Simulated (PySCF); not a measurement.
# C4H9NO: the cost of one run

Programs: PySCF 2.14.0, with density-fitted response routines of our own. Each step states its level of theory. These are calculated values for one molecule in the gas phase, unless marked as measured. Atoms count from 0, in the outputs and in this text.

## Step 1: The molecule as given

15 atoms, charge 0, multiplicity 1; geometry from: MMFF94s. The atoms were then displaced at random by about 0.03 Å, so the start is not that level's minimum.

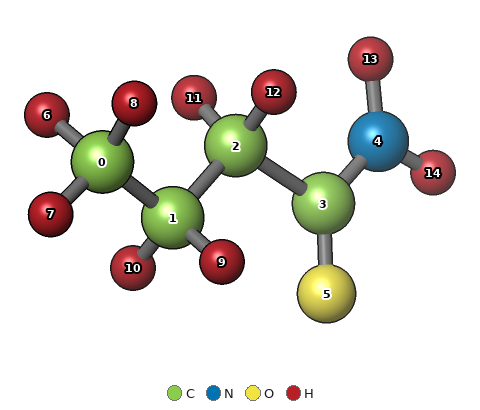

As it starts; carbon green, nitrogen blue, oxygen yellow, hydrogen red, atoms numbered.

## Step 2: Relaxing the molecule at PBE0-D3(BJ)/def2-SVP

What the job is given:

```
{"job": {"xc": "PBE0", "basis": "def2-SVP", "d3": "d3bj", "grid": 1, "shake": 0.03, "kind": "geom"}, "charge": 0, "multiplicity": 1}
C     -2.146000    -0.467490    -0.308140
C     -0.761280    -0.444460    -0.737170
C      0.093500     0.172970     0.314170
C      1.715530     0.155340    -0.062110
N      2.445330     0.666550     0.849630
O      2.040760    -0.293790    -1.107050
H     -2.513030     0.633170    -0.160100
H     -2.785960    -0.817120    -1.117640
H     -2.376450    -0.936930     0.662210
H     -0.457330    -1.477590    -0.888030
H     -0.645250     0.100320    -1.650370
H     -0.112160     1.226460     0.539840
H     -0.043810    -0.336110     1.255040
H      2.082630     1.081260     1.778220
H      3.430750     0.661290     0.675510
```

On the command line:

```console
$ OMP_NUM_THREADS=1 python probes_run.py task.json out
```

One launch serves the whole session: the jobs run in the order shown.

**Question.** How long does this first job take on 1 thread of Intel Xeon Platinum 8488C, shared host, and how much memory does it need?

About 66 s, with a peak of 0.53 GiB.
